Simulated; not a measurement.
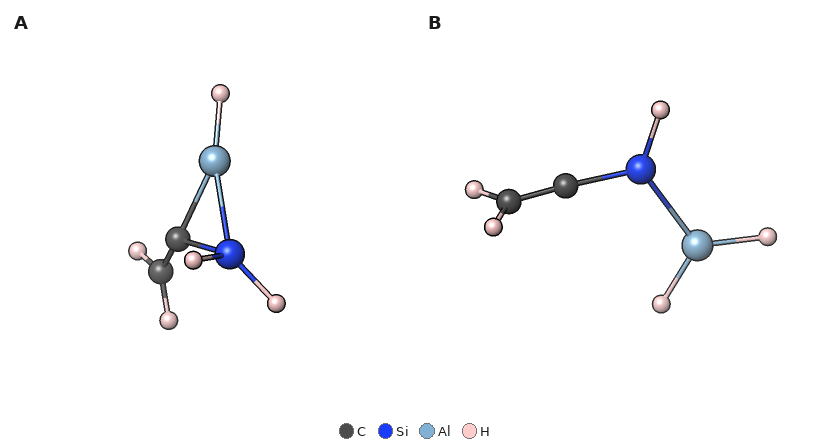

2 stationary structures of one formula. Geometries: PBE0-D4/def2-TZVP. Electronic energies: RHF-CCSD(T) (frozen core)/def2-TZVPP, without zero-point energy. No frequency run is at hand to confirm each as a minimum. Each is one conformer, not always the lowest.

**Which structure is the most stable?**

A is lowest; B lies 3.7 kcal/mol above it.

Give E(B) − E(A) in kcal/mol at these levels too: r2SCAN-D4/def2-TZVPP; RHF-CCSD(T) (frozen core)/def2-TZVPP; ωB97M-V/def2-TZVPP; B3LYP-D4/def2-TZVPP; PBE0-D4/def2-TZVPP; PBE0-D4/def2-TZVP; PBE-D4/def2-TZVPP.

```tsv
level	E(B) − E(A) (kcal/mol)
r2SCAN-D4/def2-TZVPP	+4.9
RHF-CCSD(T) (frozen core)/def2-TZVPP	+3.7
ωB97M-V/def2-TZVPP	+6.2
B3LYP-D4/def2-TZVPP	+2.8
PBE0-D4/def2-TZVPP	+6.9
PBE0-D4/def2-TZVP	+6.9
PBE-D4/def2-TZVPP	+4.9
```

Cost: 14 timed runs behind this (inputs of 9 atoms) needed 2.6 to 71 s of wall time each (median 6 s), on 2 threads of Arm Neoverse V1. The hosts were shared, and the program was a development build.
